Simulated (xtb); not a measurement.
## C$_{2}$H$_{8}$ClGeP: frequency calculation (part 1 of 2)

System: C$_{2}$H$_{8}$ClGeP, SMILES C[CH2][GeH]([PH2])[Cl].
Method: GFN2-xTB (xtb 6.7.1).

The geometry was optimised with GFN2-xTB.

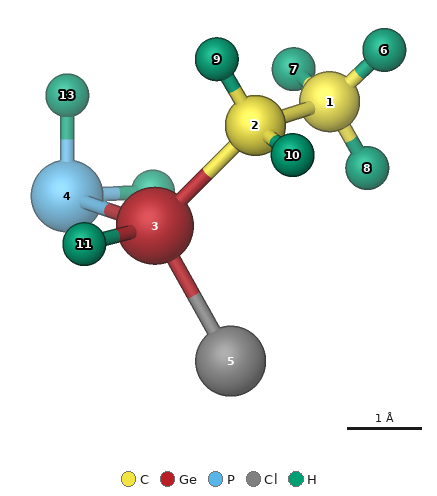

The structure (ball-and-stick view, seen at a tilt; atoms are numbered from 1 in the order of the input). Sticks mark near contacts.

### The input (input.xyz)
```
13

C     -1.20747     0.82525     0.74656
C      0.19547     1.12901     0.24816
Ge     0.91760    -0.30148    -0.98448
P      0.91518    -2.50534    -0.23325
Cl    -0.23708    -0.21947    -2.76925
H     -1.58011     1.63634     1.37036
H     -1.22014    -0.09007     1.33822
H     -1.88974     0.69927    -0.09287
H      0.88247     1.23875     1.08724
H      0.20121     2.06631    -0.30667
H      2.33375     0.11388    -1.42646
H     -0.46251    -2.48165    -0.05486
H      1.15136    -2.11081     1.07728
```

### File xtb.inp
```
$hess
   sccacc=30
$end
```

Hardware: 1 thread of Intel Xeon @ 2.50GHz (Skylake/Cascade Lake), 189 GiB of memory available, shared host.

Run as:
```bash
xtb input.xyz --gfn 2 --hess -I xtb.inp > input.out 2> xtb.err
```

### Log
```
* xtb version 6.7.1
   ID    Z sym.   atoms
    1    6 C      1, 2
    2   32 Ge     3
    3   15 P      4
    4   17 Cl     5
    5    1 H      6-13

           -------------------------------------------------
          |                Calculation Setup                |
           -------------------------------------------------

          program call               : xtb input.xyz --gfn 2 --hess -I xtb.inp
          coordinate file            : input.xyz
          omp threads                :                     1

           -------------------------------------------------
          |                 G F N 2 - x T B                 |
           -------------------------------------------------

      * Hamiltonian:
        H0-scaling (s, p, d)           1.850000    2.230000    2.230000
        zeta-weighting                 0.500000
      * Dispersion:
        s8                             2.700000
        a1                             0.520000
        a2                             5.000000
        s9                             5.000000
      * Repulsion:
        kExp                           1.500000    1.000000
        rExp                           1.000000
      * Coulomb:
        alpha                          2.000000
        third order                    shell-resolved
        anisotropic                    true
        a3                             3.000000
        a5                             4.000000
        cn-shift                       1.200000
        cn-exp                         4.000000
        max-rad                        5.000000

          ...................................................
          :                      SETUP                      :
          :.................................................:
          :  # basis functions                  46          :
          :  # atomic orbitals                  43          :
          :  # shells                           21          :
          :  # electrons                        32          :
          :  max. iterations                   250          :
          :  Hamiltonian                  GFN2-xTB          :
          :  restarted?                      false          :
          :  GBSA solvation                  false          :
          :  PC potential                    false          :
          :  electronic temp.          300.0000000     K    :
          :  accuracy                    1.0000000          :
          :  -> integral cutoff          0.2500000E+02      :
          :  -> integral neglect         0.1000000E-07      :
          :  -> SCF convergence          0.1000000E-05 Eh   :
          :  -> wf. convergence          0.1000000E-03 e    :
          :  Broyden damping             0.4000000          :
          :  net charge                          0          :
          :  unpaired electrons                  0          :
          ...................................................

 iter      E             dE          RMSdq      gap      omega  full diag
   1    -17.3868641 -0.173869E+02  0.499E+00    4.55       0.0  T
   2    -17.2968679  0.899963E-01  0.609E+00    4.77       1.0  T
   3    -17.5376438 -0.240776E+00  0.245E+00    4.69       1.0  T
   4    -17.5315582  0.608554E-02  0.134E+00    4.68       1.0  T
   5    -17.5382556 -0.669734E-02  0.367E-01    4.67       1.0  T
   6    -17.5385139 -0.258380E-03  0.193E-01    4.66       1.0  T
   7    -17.5386495 -0.135576E-03  0.613E-02    4.66       1.0  T
   8    -17.5386596 -0.100996E-04  0.334E-02    4.66       1.0  T
   9    -17.5386635 -0.387749E-05  0.200E-02    4.66       1.4  T
  10    -17.5386648 -0.128687E-05  0.801E-03    4.66       3.5  T
  11    -17.5386651 -0.332739E-06  0.322E-03    4.66       8.6  T
  12    -17.5386651 -0.308938E-07  0.129E-03    4.66      21.5  T
  13    -17.5386651 -0.495351E-08  0.102E-03    4.66      27.1  T
  14    -17.5386652 -0.400949E-08  0.469E-04    4.66      59.1  T
  15    -17.5386652 -0.693699E-09  0.142E-04    4.66     195.9  T

   *** convergence criteria satisfied after 15 iterations ***

         #    Occupation            Energy/Eh            Energy/eV
      -------------------------------------------------------------
         1        2.0000           -1.0444913             -28.4221
       ...           ...                  ...                  ...
        10        2.0000           -0.4557838             -12.4025
        11        2.0000           -0.4493728             -12.2281
        12        2.0000           -0.4473257             -12.1724
        13        2.0000           -0.4381238             -11.9220
        14        2.0000           -0.4313881             -11.7387
        15        2.0000           -0.4136355             -11.2556
        16        2.0000           -0.3930661             -10.6959 (HOMO)
        17                         -0.2217583              -6.0344 (LUMO)
        18                         -0.2089062              -5.6846
        19                         -0.1397149              -3.8018
        20                         -0.1132846              -3.0826
        21                         -0.0685042              -1.8641
       ...                                ...                  ...
        43                          1.3023856              35.4397
      -------------------------------------------------------------
                  HL-Gap            0.1713078 Eh            4.6615 eV
             Fermi-level           -0.3074122 Eh           -8.3651 eV

 SCC (total)                   0 d,  0 h,  0 min,  0.023 sec
 SCC setup                      ...        0 min,  0.000 sec (  0.702%)
 Dispersion                     ...        0 min,  0.000 sec (  0.443%)
 classical contributions        ...        0 min,  0.000 sec (  0.129%)
 integral evaluation            ...        0 min,  0.003 sec ( 14.034%)
 iterations                     ...        0 min,  0.013 sec ( 56.602%)
 molecular gradient             ...        0 min,  0.006 sec ( 26.982%)
 printout                       ...        0 min,  0.000 sec (  0.946%)

         :::::::::::::::::::::::::::::::::::::::::::::::::::::
         ::                     SUMMARY                     ::
         :::::::::::::::::::::::::::::::::::::::::::::::::::::
         :: total energy             -17.405218915437 Eh    ::
         :: gradient norm              0.000050088152 Eh/a0 ::
         :: HOMO-LUMO gap              4.661522773894 eV    ::
         ::.................................................::
         :: SCC energy               -17.538630003239 Eh    ::
         :: -> isotropic ES            0.000113452489 Eh    ::
         :: -> anisotropic ES          0.001531055737 Eh    ::
         :: -> anisotropic XC          0.006880823047 Eh    ::
         :: -> dispersion             -0.009894051955 Eh    ::
         :: repulsion energy           0.133411087801 Eh    ::
         :: add. restraining           0.000000000000 Eh    ::
         :: total charge               0.000000000000 e     ::
         :::::::::::::::::::::::::::::::::::::::::::::::::::::

           -------------------------------------------------
          |                Numerical Hessian                |
           -------------------------------------------------
step length          :   0.00500
SCC accuracy         :  30.00000
Hessian scale factor :   1.00000
frozen atoms in %    :   0.00000    0
RMS gradient         :   0.00005
estimated CPU  time      0.02 min

writing file <hessian>.

 projected vibrational frequencies (cm⁻¹)
eigval :       -0.00    -0.00    -0.00     0.00     0.00     0.00
eigval :       42.28    91.61   100.52   106.09   127.57   232.89
eigval :      257.98   331.45   365.70   491.66   565.64   627.19
eigval :      693.78   718.04   736.11   950.33   997.26  1068.53
eigval :     1117.88  1223.56  1227.66  1412.23  1451.86  1495.59
eigval :     1500.40  1706.68  2254.15  2326.43  2965.89  2975.18
eigval :     2998.14  3010.20  3015.67
           -------------------------------------------------
          |                Property Printout                |
           -------------------------------------------------

    * Orbital Energies and Occupations

         #    Occupation            Energy/Eh            Energy/eV
      -------------------------------------------------------------
         1        2.0000           -1.0444907             -28.4220
       ...           ...                  ...                  ...
         4        2.0000           -0.6122056             -16.6590
         5        2.0000           -0.5701350             -15.5142
         6        2.0000           -0.5138188             -13.9817
         7        2.0000           -0.4995082             -13.5923
         8        2.0000           -0.4776470             -12.9974
         9        2.0000           -0.4750715             -12.9274
        10        2.0000           -0.4557838             -12.4025
        11        2.0000           -0.4493723             -12.2280
        12        2.0000           -0.4473254             -12.1723
        13        2.0000           -0.4381233             -11.9219
        14        2.0000           -0.4313876             -11.7387
        15        2.0000           -0.4136349             -11.2556
        16        2.0000           -0.3930658             -10.6959 (HOMO)
        17                         -0.2217580              -6.0343 (LUMO)
        18                         -0.2089060              -5.6846
        19                         -0.1397139              -3.8018
        20                         -0.1132836              -3.0826
        21                         -0.0685031              -1.8641
        22                         -0.0417337              -1.1356
        23                         -0.0200306              -0.5451
        24                          0.0187542               0.5103
        25                          0.0284534               0.7743
        26                          0.0313905               0.8542
        27                          0.0328701               0.8944
       ...                                ...                  ...
        43                          1.3023874              35.4398
      -------------------------------------------------------------
                  HL-Gap            0.1713078 Eh            4.6615 eV
             Fermi-level           -0.3074119 Eh           -8.3651 eV

     #   Z          covCN         q      C6AA      α(0)
     1   6 C        3.762    -0.097    22.390     6.745
     2   6 C        3.700    -0.097    22.513     6.785
     3  32 Ge       3.570     0.210   168.465    23.353
     4  15 P        2.894    -0.098   164.729    23.062
     5  17 Cl       0.816    -0.204   105.479    15.711
     6   1 H        0.925     0.039     2.469     2.457
     7   1 H        0.925     0.034     2.536     2.490
     8   1 H        0.925     0.045     2.379     2.412
     9   1 H        0.925     0.037     2.485     2.465
    10   1 H        0.925     0.048     2.343     2.394
    11   1 H        0.927    -0.039     3.839     3.064
    12   1 H        0.977     0.066     2.128     2.279
    13   1 H        0.977     0.055     2.252     2.345

 Mol. C6AA /au·bohr⁶  :       3371.350785
 Mol. C8AA /au·bohr⁸  :     144516.189612
 Mol. α(0) /au        :         95.563045

Wiberg/Mayer (AO) data.
largest (>0.10) Wiberg bond orders for each atom
```
